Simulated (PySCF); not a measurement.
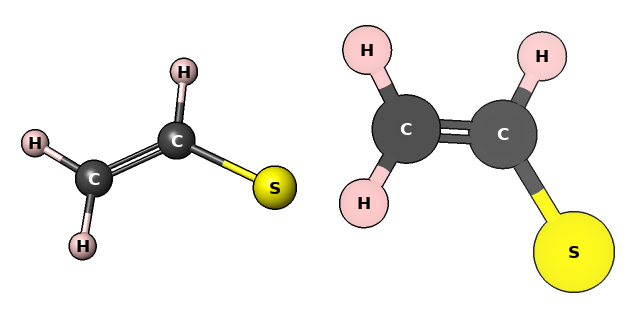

The same structure drawn twice, from different directions.

The species has charge −1 and is a spin singlet. The geometry was computed by an optimisation with GFN2-xTB. No frequency run is at hand to confirm it as a minimum.

**Count the atoms of each element.**

C2H3S(-), 6 atoms: 2 carbon, 3 hydrogen and 1 sulfur.

**Count the bonded pairs by element.**

3 C–H, 1 C–C, 1 C–S.

The TDDFT PBE0/def2-SVPD run behind this (6 atoms in its input) needed 3 s of wall time on one thread (processor not recorded).
